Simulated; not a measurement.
**Zr2Au: a trial structure relaxed**

Where does this trial cell of Zr2Au go when cell and atoms are let free?

Program: an electronic-structure code. Level of theory: DFT PBE, scalar-relativistic, plane waves, PAW. These are calculated values, not measurements.

### 1 The structure to begin with

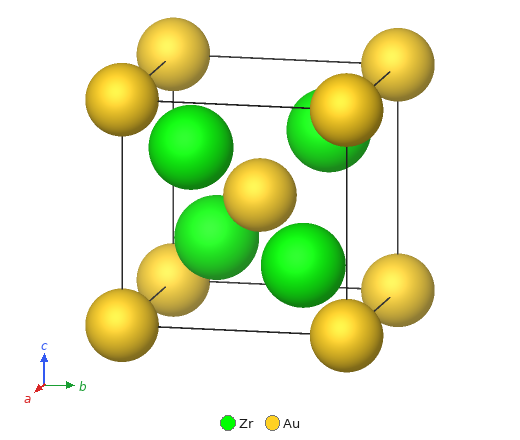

The starting structure, seen slightly off an axis (zirconium green, gold amber). Atoms on the faces are drawn again on the opposite ones.

Structure file:

```cif
data_structure
_symmetry_space_group_name_H-M 'Pn-3m:1'
_symmetry_Int_Tables_number 224
_cell_length_a 4.7460
_cell_length_b 4.7460
_cell_length_c 4.7460
_cell_angle_alpha 90.000
_cell_angle_beta 90.000
_cell_angle_gamma 90.000
_cell_volume 106.90
loop_
_atom_site_label
_atom_site_type_symbol
_atom_site_symmetry_multiplicity
_atom_site_Wyckoff_symbol
_atom_site_fract_x
_atom_site_fract_y
_atom_site_fract_z
_atom_site_occupancy
Zr1 Zr 4 b 0.25000 0.25000 0.25000 1
Au1 Au 2 a 0.00000 0.00000 0.00000 1
```

Recipe of the guess: species swapped into a database cell of Au2S (Pn-3m, No. 224), with Au on the S sites and Zr on the Au sites. Its size is a rough estimate.

### 2 A first look at the guess

input.yaml

```yaml
crystal:
  lattice:
    - [4.74599806, 0.0, 0.0]
    - [0.0, 4.74599806, 0.0]
    - [0.0, 0.0, 4.74599806]
  atoms:
    - { symbol: Zr, position: [0.25, 0.25, 0.25] }
    - { symbol: Zr, position: [0.25, 0.75, 0.75] }
    - { symbol: Zr, position: [0.75, 0.75, 0.25] }
    - { symbol: Zr, position: [0.75, 0.25, 0.75] }
    - { symbol: Au, position: [0.0, 0.0, 0.0] }
    - { symbol: Au, position: [0.5, 0.5, 0.5] }
basis:
  ecutwfc: 420
kpoints:
  mp_grid: { grid: [4, 4, 4] }
hamiltonian:
  xc: pbe
scf:
  occupations: { method: gaussian, width: 0.1 }
  lower_state_search: "off"
output:
  forces: true
  stress: true
  eigenvalues: true
```

Run with:

```
> dft run input.yaml --threads 1 --pin off --max-ram 2048MiB --backend cpu --events-out ev --progress --plain --runs-dir out
```

The program printed, cut to the lines that bear on the results:

```text
[...]
SCF converged after 7 iterations
Free energy (F): -42999.485581 eV
[...]
E sigma→0 (E₀):  -42999.470770 eV
Entropy (-TS):   -0.029623 eV (-4.937 meV/atom)
Fermi energy:    19.783989 eV
[...]
--- Forces (eV/Å), atoms counted from 1 ---
  atom   1  Zr     0.00000000    -0.00000000    -0.00000000
  atom   2  Zr     0.00000000    -0.00000000     0.00000000
  atom   3  Zr     0.00000000    -0.00000000     0.00000000
  atom   4  Zr     0.00000000    -0.00000000    -0.00000000
  atom   5  Au     0.00000000     0.00000000     0.00000000
  atom   6  Au    -0.00000000    -0.00000000    -0.00000000
[...]
--- Stress (GPa, compression-positive) ---
      154.188705       0.000000       0.000000
        0.000000     154.188705      -0.000000
        0.000000      -0.000000     154.188705
  P = ⅓ Tr σ = 154.1887 GPa (1541.887 kbar)
--- Band table (eV; the first three rows and the last of 10) ---
[...]
```

Run time: 3.3 s. Hardware: 1 thread of Arm Neoverse V1, shared host; peak memory 0.37 GiB.

Read-out: pressure 154.2 GPa, largest force 0.00 eV/Å, gap on this mesh none (metal). A cheap, loose relaxation comes first.

(Continued in part 2 of 3.)
